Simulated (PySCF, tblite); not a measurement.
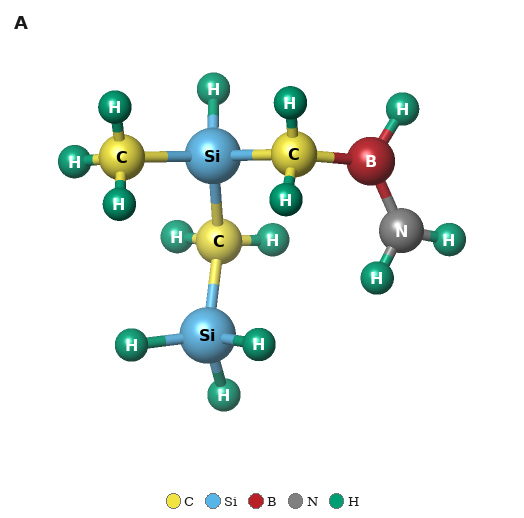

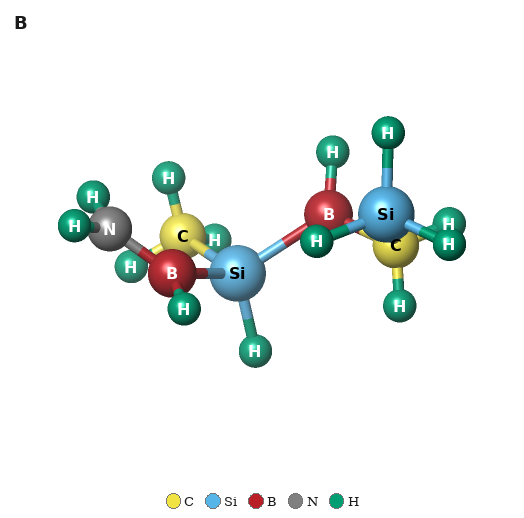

Two related species, optimised with GFN2-xTB; properties computed with PySCF 2.14.0. Both: charge 0, singlet.

> What are A and B?

A is C3H14BNSi2 (C[Si@H](C[SiH3])CBN), B is C2H13B2NSi2 (C[Si@H](BN)BC[SiH3]).

Compare them. With PBE0/pcSseg-1: dipole moment (D), HOMO–LUMO gap (eV), HOMO energy (Kohn–Sham orbital) (eV), shielding of N (ppm), Hirshfeld charge of N (e), IAO charge of N (e). With GFN2-xTB: mean N–B length (Å), mean N–H length (Å).

```tsv
quantity	A	B
dipole moment (D)	1.19	1.72
HOMO–LUMO gap (eV)	8.48	5.56
HOMO energy (Kohn–Sham orbital) (eV)	−7.92	−7.27
shielding of N (ppm)	153.4	130.5
Hirshfeld charge of N (e)	−0.23	−0.22
IAO charge of N (e)	−0.53	−0.49
mean N–B length (Å)	1.384	1.380
mean N–H length (Å)	1.006	1.008
```

Each is one conformer, and GFN2-xTB frequency runs at these geometries show minima.

The geometry is semi-empirical. Around B, Si such bond lengths and angles can be off by a tenth of an ångström or more and by several degrees, and values that hang on the shape move with them.

Wall time of the runs with 20 to 21 atoms in the input: PBE0/pcSseg-1 NMR shielding in PySCF (2 runs), 76 to 81 s each. They ran on one thread of Arm Neoverse N1. The times give a sense of scale. The hosts were shared, so the times are rough.
